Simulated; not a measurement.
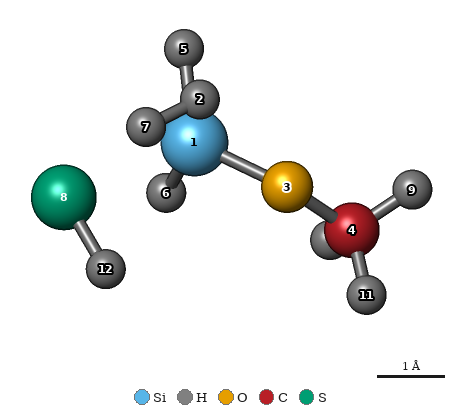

CH8OSSi, before the constrained relaxation. A ball-and-stick model, seen from a free direction.

The reaction that was planned forms Si1–S8, H2–H7 and breaks Si1–H2, H7–S8 (atoms numbered from 1 in input order).

All numbers below come from an electronic-structure code, RKS PBE0-D4/def2-SVP.

Input file:
```yaml
crystal:
  periodic: [false, false, false]
  atoms:
    - {symbol: Si, position_ang: [0.169400, 0.869900, 0.314600]}
    - {symbol: H, position_ang: [1.341100, 0.865100, -1.152400]}
    - {symbol: O, position_ang: [-0.480200, -0.318800, -0.564500]}
    - {symbol: C, position_ang: [-1.707500, -0.965200, -0.387200]}
    - {symbol: H, position_ang: [0.036200, 2.279900, 0.000600]}
    - {symbol: H, position_ang: [-0.360900, 0.706400, 1.681300]}
    - {symbol: H, position_ang: [2.178100, 0.635400, -0.700300]}
    - {symbol: S, position_ang: [2.524200, 0.325900, 1.036100]}
    - {symbol: H, position_ang: [-2.359300, -0.708300, -1.224900]}
    - {symbol: H, position_ang: [-2.196100, -0.667900, 0.541400]}
    - {symbol: H, position_ang: [-1.544800, -2.043900, -0.378600]}
    - {symbol: H, position_ang: [2.399900, -0.978500, 0.833900]}
basis:
  gaussian: {orbitals: def2-SVP}
hamiltonian: {xc: pbe0, dispersion: d4}
relax: {f_tol: 0.08, max_steps: 120, escape_saddle: false, constraints: [{distance: [0, 7]}, {distance: [1, 6]}, {distance: [0, 1]}, {distance: [6, 7]}]}
```

Q: Predict the outcome.

A: The optimiser took 9 steps. The atom that moves furthest after the best rigid fit is H10 (0.41 Å). Largest moves by element: H 0.41 Å, O 0.24 Å, S 0.12 Å, Si 0.09 Å, C 0.06 Å. Among the contacts that change: Si1–H7 2.263 → 1.946 Å, Si1–O3 1.615 → 1.658 Å, Si1–H5 1.451 → 1.483 Å, Si1–H6 1.475 → 1.502 Å. Bond angles that change, for instance: O3–Si1–H6 106.2° → 101.8°, Si1–O3–C4 128.6° → 125.3°. Among other motions, groups turn about Si1–O3 by about 30°. The run took of the order of 40 core-seconds on a shared host.

Final geometry:

```xyz
12

Si    0.2223    0.8970    0.2445
H     1.3523    0.8357   -1.2536
O    -0.5595   -0.1806   -0.7435
C    -1.6524   -0.9794   -0.3695
H     0.3133    2.3439   -0.0664
H    -0.5474    0.7515    1.5261
H     1.9848    0.6311   -0.5353
S     2.4985    0.3058    1.1561
H    -2.5423   -0.6854   -0.9471
H    -1.8916   -0.8908    0.7044
H    -1.4301   -2.0348   -0.5926
H     2.2521   -0.9940    0.8769
```

After the run, drawn alike:

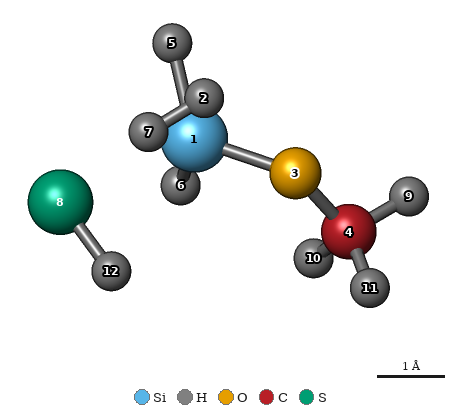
